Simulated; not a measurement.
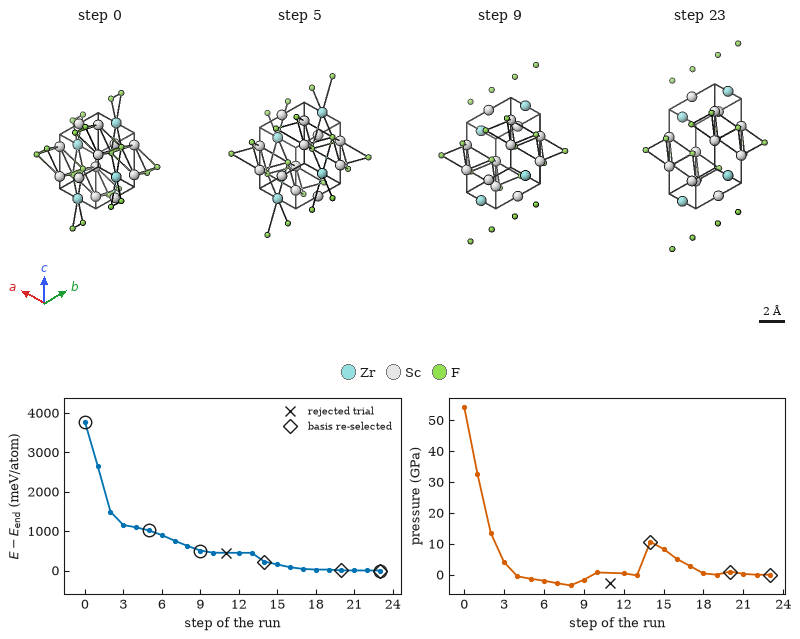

Frames of a relaxation of a crystal of ZrSc3F2 (a generated structure, set up in Pmmm) (coarse preliminary run), marked on the history of the run. The picture is a ball-and-stick view of the cell of the calculation, seen from a free direction.

The calculation used an electronic-structure code, DFT PBE, scalar-relativistic, plane waves, PAW.

Input
```yaml
crystal:
  lattice:
    - [4.09035866, 0.0, 0.0]
    - [0.0, 4.3954802, 0.0]
    - [0.0, 0.0, 5.26691307]
  atoms:
    - { symbol: Zr, position: [0.5, 0.0, 0.0] }
    - { symbol: Sc, position: [0.0, 0.0, 0.22379597] }
    - { symbol: Sc, position: [0.0, 0.0, 0.77620403] }
    - { symbol: Sc, position: [0.0, 0.5, 0.0] }
    - { symbol: F, position: [0.5, 0.86710708, 0.5] }
    - { symbol: F, position: [0.5, 0.13289292, 0.5] }
basis:
  ecutwfc: 420
kpoints:
  mp_grid: { grid: [4, 4, 4] }
hamiltonian:
  xc: pbe
scf:
  occupations: { method: gaussian, width: 0.1 }
  lower_state_search: "off"
output:
  forces: true
  stress: true
  eigenvalues: true
relax:
  adjacent_minimum: "off"
  f_tol: 0.04
  max_steps: 70
  cell: { stress_tol: 0.4 }
```

Run as
```bash
dft run input.yaml --threads 1 --pin off --max-ram 2560MiB --backend cpu --events-out ev --progress --plain --runs-dir out
```

**Describe the path.**

The largest moves relative to the cell, 0.84 Å, are those of Sc2 and Sc3. Sc2 goes along +c. Largest moves by element: Sc 0.84 Å, F 0.47 Å. Zr stays in place. Cell: a 4.090 → 3.019 Å (−26.2 %), b 4.395 → 5.206 Å (+18.4 %), c 5.267 → 8.206 Å (+55.8 %). Volume +36.2 %. Some distances before and after: Sc2–Sc3 2.357 → 5.354 Å, Zr1–F5 2.697 → 4.263 Å, Sc2–Sc4 2.494 → 3.734 Å, F5–F6 1.168 → 2.316 Å. Near contacts open, among them: F5–F6 (1.17 → 2.32 Å), Zr1–F5 (2.70 → 4.26 Å), Zr1–F6 (2.70 → 4.26 Å). Among the angles between lasting bonds that change: Sc2–F6–Sc3 153.8° → 121.7°, F5–Sc2–F5 105.1° → 78.8°, Sc2–F6–Sc2 105.1° → 78.8°. The space group stays Pmmm (No. 47). The energy falls by 3781 meV per atom in 19 accepted moves (23 points after the start). Largest force component: 23 eV/Å at the start, 0.0098 eV/Å at the end. Pressure: 54.38 GPa at the start and 0.02 GPa at the end. The line search rejected the trial step at point 11 of the run, counted from 0. At 3 points the geometry stayed and the basis and grid were re-selected for the new cell (energy shift of 223 meV per atom at most each time). The run took 2.9 min on 1 thread of Arm Neoverse V2 (shared host), peak memory 0.46 GiB. Energy changes below include the shifts from bases selected anew. From step 0 to 5: F atoms move most (0.49 Å), volume +31.2 %, energy −2763 meV per atom. From step 5 to 9: Sc atoms move most (0.13 Å), volume −8.2 %, energy −510 meV per atom. From step 9 to 23: F atoms move most (0.09 Å), volume +13.1 %, energy −508 meV per atom.

Limits of the set-up: the k-point mesh may be coarse for a cell with partly filled bands; without a dispersion correction the spacing of layers or molecules that only dispersion holds together is unreliable.
